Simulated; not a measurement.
Single-point calculation of Cs$_{3}$PtSi

The run: single-point calculation of Cs$_{3}$PtSi (P6/mmm, 10 atoms in the cell). Method and program: DFT PBE, scalar-relativistic, plane waves, PAW, no spin polarisation.

The structure was made by a generator, so it may or may not be a known phase. Figures and captions count atoms from 1; the log counts them from 0 in places.

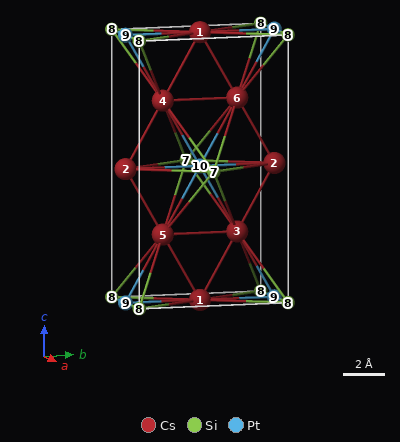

**Figure 1.** The structure (ball-and-stick view of the cell of the calculation, seen slightly off an axis; atoms are numbered from 1 in the order of the input). Near neighbours in the crystal (not all of them lie inside the picture): Cs has 4 Cs at 3.88 Å, 2 Pt at 3.88 Å and 4 Si at 4.51 Å; Si has 12 Cs at 4.51 Å and 2 Pt at 2.29 Å; Pt has 6 Cs at 3.88 Å and 2 Si at 2.29 Å.

## Input
```yaml
crystal:
  lattice:
    - [0.0, 0.0, 4.589298499]
    - [7.756021858, 0.0, 0.0]
    - [1.0e-10, 13.4338239226, 0.0]
  atoms:
    - { symbol: Cs, position: [0.5, 0.5, 1.0] }
    - { symbol: Cs, position: [0.5, 1.0, 0.5] }
    - { symbol: Cs, position: [0.5, 0.75, 0.25] }
    - { symbol: Cs, position: [0.5, 0.25, 0.75] }
    - { symbol: Cs, position: [0.5, 0.25, 0.25] }
    - { symbol: Cs, position: [0.5, 0.75, 0.75] }
    - { symbol: Si, position: [0.0, 0.5, 0.5] }
    - { symbol: Si, position: [0.0, 0.0, 0.0] }
    - { symbol: Pt, position: [0.5, 0.0, 0.0] }
    - { symbol: Pt, position: [0.5, 0.5, 0.5] }
basis:
  ecutwfc: 420
kpoints:
  mp_grid: { grid: [6, 4, 2] }
hamiltonian:
  xc: pbe
scf:
  occupations: { method: gaussian, width: 0.2 }
  lower_state_search: "off"
output:
  forces: true
  stress: true
  eigenvalues: true
```

Machine: 1 thread of Arm Neoverse V2, 24 GiB of memory available, shared host.

Run as:
```bash
dft run input.yaml --threads 1 --pin off --max-ram 2560MiB --backend cpu --events-out ev --progress --plain --runs-dir out
```

## Output
```
Engine: dft, aarch64-unknown-linux-gnu
Pseudopotentials: kind: paw
Pseudopotential: Cs, paw, valence charge 9, recommended cutoff 420 eV (normal), Cs.paw
Pseudopotential: Si, paw, valence charge 4, recommended cutoff 420 eV (normal), Si.paw
Pseudopotential: Pt, paw, valence charge 18, recommended cutoff 420 eV (normal), Pt.paw
Functional definition: PBE
  parameter kappa = 0.804
  parameter beta = 0.06672455060314922
  exchange = pbe_x(kappa = kappa, mu = beta*pi^2/3)
  correlation = pbe_c(beta = beta)
Crystal: 10 atoms, lattice volume = 478.173 Å³
Basis set: ecut = 420 eV, 9315 PW (Γ), exchange–correlation on 64×108×180 points (8 copies of the dense FFT grid, shifted against one another)
Bands: 59, of which v1, the nominal top of the filled ones, is band 49 counted from 1 (48 counted from 0)
Symmetry: 16 space group operations
Space group: P6/mmm (ITA 191), of the structure as read, at distance tolerance 7.8e-5 Å
k-points: 24 of 48
Non-local potential: Cs, projectors of the file, l = 0: 3, l = 1: 2, l = 2: 2, l = 3: 2
Non-local potential: Si, projectors of the file, l = 0: 2, l = 1: 2, l = 2: 2
Non-local potential: Pt, projectors of the file, l = 0: 3, l = 1: 2, l = 2: 2, l = 3: 1
PAW form: soft (Blöchl's): semilocal exchange-correlation on the pseudo side does not see the compensation charge
PAW one-centre angular grid: Cs, 194 points (default); XC on 64 Gauss nodes
PAW one-centre angular grid: Si, 110 points (default); XC on 64 Gauss nodes
PAW one-centre angular grid: Pt, 590 points (default); XC on 64 Gauss nodes
Initial density: superposition of atomic densities (neutral atoms: chi_scale 0, normalization atom), corrected by the library's trained network
Initial wavefunctions: pseudopotential atomic-orbital guess
Functional: x = pbe(κ = 0.804, μ = 0.2195149727645171), c = pbe(β = 0.06672455060314922)
SCF iter   1: F=—  HF=-60342.063858 eV  |F-HF|=—  |Δ(HF+E_count)|=         —  Δρ=4.25e-3  dr2=2.36e-1  ethr=1.77e-3  ⟨swp⟩=11.5  Hψ=6633  notcnv=0
preconditioner: auto → Kerker (q_TF=auto, 2.095 Å⁻¹)  [metal: Δε(μ)=0.020 eV  Ē_g=7.989 eV  σ=0.200 eV  W_gap=0.06  n_scr=70 (ndim 8)  ℏωp=14.2 eV  f_vac=0.000  D(μ)=8.66/eV (n_scr^D=48)]
SCF iter   2: F=—  HF=-60342.049970 eV  |F-HF|=—  |Δ(HF+E_count)|=   1.39e-2  Δρ=1.79e-3  dr2=1.86e-2  ethr=2.41e-4  ⟨swp⟩=2.0  Hψ=1875  notcnv=0  defer=1
SCF iter   3: F=—  HF=-60342.049966 eV  |F-HF|=—  |Δ(HF+E_count)|=   4.68e-6  Δρ=8.49e-4  dr2=7.58e-3  ethr=1.90e-5  ⟨swp⟩=2.0  Hψ=1751  notcnv=0  defer=1
SCF iter   4: F=—  HF=-60342.051190 eV  |F-HF|=—  |Δ(HF+E_count)|=   1.22e-3  Δρ=3.15e-4  dr2=1.44e-3  ethr=7.74e-6  ⟨swp⟩=2.0  Hψ=1657  notcnv=0  defer=1
SCF iter   5: F=—  HF=-60342.051726 eV  |F-HF|=—  |Δ(HF+E_count)|=   5.36e-4  Δρ=1.13e-4  dr2=1.35e-4  ethr=1.47e-6  ⟨swp⟩=2.9  Hψ=2281  notcnv=0  defer=1
SCF iter   6: F=—  HF=-60342.051792 eV  |F-HF|=—  |Δ(HF+E_count)|=   6.56e-5  Δρ=3.16e-5  dr2=1.08e-5  ethr=1.38e-7  ⟨swp⟩=2.1  Hψ=2197  notcnv=0  defer=1
SCF iter   7: F=—  HF=-60342.052036 eV  |F-HF|=—  |Δ(HF+E_count)|=   2.44e-4  Δρ=9.51e-6  dr2=9.63e-7  ethr=1.10e-8  ⟨swp⟩=2.0  Hψ=2274  notcnv=0  defer=1
SCF iter   8: F=-60342.052037 eV  HF=-60342.052037 eV  |F-HF|=1.53e-8  |Δ(HF+E_count)|=   7.33e-7  Δρ=2.48e-6  dr2=6.87e-8  ethr=1.02e-10  ⟨swp⟩=15.4  Hψ=7718  notcnv=0
SCF 1 converged in 8 iterations: F = -60342.052037 eV  dr2 = 6.87e-8
  greatest PAW one-centre occupation: 1.000 electrons in one spin orbital (limit 2), on the Pt atom at site 9 (counted from 0), in its partial waves of l = 0
```

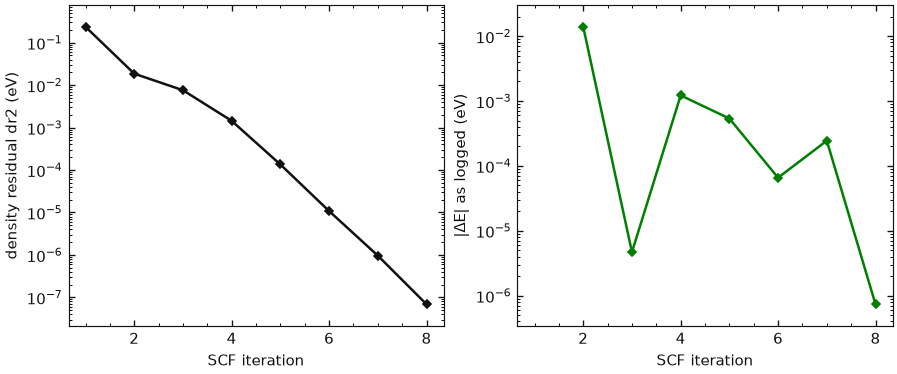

**Figure 2.** Convergence of the self-consistent field: density residual dr2 and size of the energy change against the SCF iteration. The residual falls at every step.

```
SCF converged after 8 iterations
Free energy (F): -60342.052037 eV
Harris-Foulkes:  -60342.052037 eV  (|F-HF|=1.53e-8)
Internal energy: -60341.858914 eV  (E = F + TS)
E sigma→0 (E₀):  -60341.955475 eV
Entropy (-TS):   -0.193123 eV (-19.312 meV/atom)
Fermi energy:    6.005854 eV
--- Per-component energies (eV) ---
  E_band       = -1186.444354
  E_kinetic    = 2206.316202
  E_local      = -9314.732553  (includes V_loc(G=0)·N_el)
  E_nonlocal   = 631.433570
  E_hartree    = 3726.121578
  E_xc         = -1676.579406
  E_vxc        = -1453.241799  (∫ρ·V_xc dr)
  E_paw        = -50333.864983  (= ΣΔE_a)
  E_vpaw       = -708.457874  (= ΣTr[D̂ρ^β])
  E_aug_tail   = 0.000386  (compensation charges beyond the density's cutoff)
  E_ewald      = -5580.553708
  E_smearing   = -0.193123  (= −TS)
  E_closure    = -0.000000  (closes the sum)
  Σ components = -60342.052037   (vs F -60342.052037, Δ=0.00e0)
--- Forces (eV/Å), atoms counted from 1 ---
  atom   1  Cs     0.00000000     0.00000000    -0.00000000
  atom   2  Cs    -0.00000000     0.00000000    -0.00000000
  atom   3  Cs     0.00000000     0.00000000    -0.00000000
  atom   4  Cs     0.00000000     0.00000000    -0.00000000
  atom   5  Cs     0.00000000     0.00000000     0.00000000
  atom   6  Cs     0.00000000     0.00000000     0.00000000
  atom   7  Si    -0.00000000    -0.00000000    -0.00000000
  atom   8  Si    -0.00000000    -0.00000000    -0.00000000
  atom   9  Pt     0.00000000     0.00000000    -0.00000000
  atom  10  Pt     0.00000000     0.00000000     0.00000000
  max |Σ_I F_I| component: 8.40e-26 eV/Å
--- Stress (GPa, compression-positive) ---
        0.102370       0.000000       0.000000
        0.000000       0.111079      -0.000000
        0.000000      -0.000000      -0.072438
  P = ⅓ Tr σ = 0.0470 GPa (0.470 kbar)
--- Band table (eV; the first three rows and the last of 24) ---
  k-point 0: bands = ["-91.8240", "-91.8240", "-46.4437", "-46.4437", "-45.8488", "-45.8488", "-45.8485", "-45.8485", "-17.7963", "-17.7319", "-17.6646", "-17.5978", "-17.5976", "-17.5966", "-5.6824", "-5.3118", "-4.8371", "-4.8367", "-4.7788", "-4.5580", "-4.4847", "-4.4439", "-4.4086", "-4.3657", "-4.3278", "-4.2484", "-4.2477", "-4.2464", "-3.9360", "-3.9356", "-3.9196", "-3.8883", "-2.3557", "-2.2793", "3.1102", "3.2656", "3.2659", "3.2737", "3.2866", "3.4689", "3.8733", "3.8733", "3.9969", "4.0497", "4.3625", "4.9658", "5.0365", "5.3346", "5.3351", "5.8716", "5.9591", "6.2438", "6.3843", "6.8079", "7.1851", "7.1852", "7.5096", "7.9789", "8.1650"]
  k-point 1: bands = ["-91.8240", "-91.8240", "-46.4437", "-46.4437", "-45.8488", "-45.8488", "-45.8485", "-45.8485", "-17.7718", "-17.7718", "-17.6229", "-17.6229", "-17.5977", "-17.5977", "-5.5277", "-5.5277", "-4.8397", "-4.8397", "-4.7169", "-4.7169", "-4.4558", "-4.4558", "-4.2779", "-4.2779", "-4.2481", "-4.2481", "-4.1872", "-4.1872", "-4.0618", "-4.0618", "-3.9167", "-3.9167", "-2.3162", "-2.3162", "3.2641", "3.2641", "3.2698", "3.2698", "3.2761", "3.2761", "3.9102", "3.9102", "3.9562", "3.9562", "4.7430", "4.7430", "5.1798", "5.1798", "5.5799", "5.5799", "5.9147", "5.9147", "6.9061", "6.9061", "7.2118", "7.2118", "7.6091", "7.6091", "8.0533"]
  k-point 2: bands = ["-91.8240", "-91.8240", "-46.4437", "-46.4437", "-45.8488", "-45.8488", "-45.8485", "-45.8485", "-17.7774", "-17.7128", "-17.6843", "-17.6178", "-17.5977", "-17.5968", "-5.5626", "-5.1646", "-4.9661", "-4.8442", "-4.7433", "-4.6199", "-4.4624", "-4.3858", "-4.3516", "-4.2980", "-4.2720", "-4.2579", "-4.2481", "-4.2468", "-4.1445", "-4.0984", "-3.9795", "-3.9487", "-2.3242", "-2.2723", "3.2293", "3.2690", "3.2738", "3.2794", "3.2839", "3.5340", "3.9008", "3.9385", "3.9899", "4.0183", "4.5242", "4.7527", "4.8140", "5.1907", "5.5138", "5.8634", "5.9239", "6.4193", "6.5734", "7.0342", "7.0607", "7.5311", "7.5578", "7.8716", "8.0580"]
  k-point 23: bands = ["-91.8238", "-91.8238", "-46.4461", "-46.4461", "-45.8488", "-45.8488", "-45.8485", "-45.8485", "-17.7104", "-17.7104", "-17.6461", "-17.6461", "-17.5780", "-17.5780", "-5.2551", "-5.2551", "-4.7795", "-4.7795", "-4.7358", "-4.7358", "-4.6786", "-4.6786", "-4.5680", "-4.5680", "-4.4854", "-4.4854", "-4.4060", "-4.4060", "-4.3214", "-4.3214", "-3.8917", "-3.8917", "-0.4551", "-0.4551", "0.7073", "0.7073", "2.5394", "2.5394", "2.5839", "2.5839", "3.7980", "3.7980", "4.0937", "4.0937", "4.0946", "4.0946", "6.1484", "6.1484", "6.6672", "6.6672", "6.8226", "6.8226", "7.0885", "7.0885", "7.4381", "7.4381", "7.7268", "7.7268", "8.0413"]
```

## Results in brief

```csv
quantity,value
outcome,converged
space group (tolerance 0.01 Å),P6/mmm (191)
electrons treated,98
free energy,−60342.0520 eV
Fermi energy,6.006 eV
gap on the k-point mesh,none (metallic)
pressure,0.05 GPa
largest force (length of the vector),under 0.001 eV/Å
wall time,34 s
peak memory,0.88 GiB
```

## Notes

Spin–orbit coupling is left out, which matters for Pt.
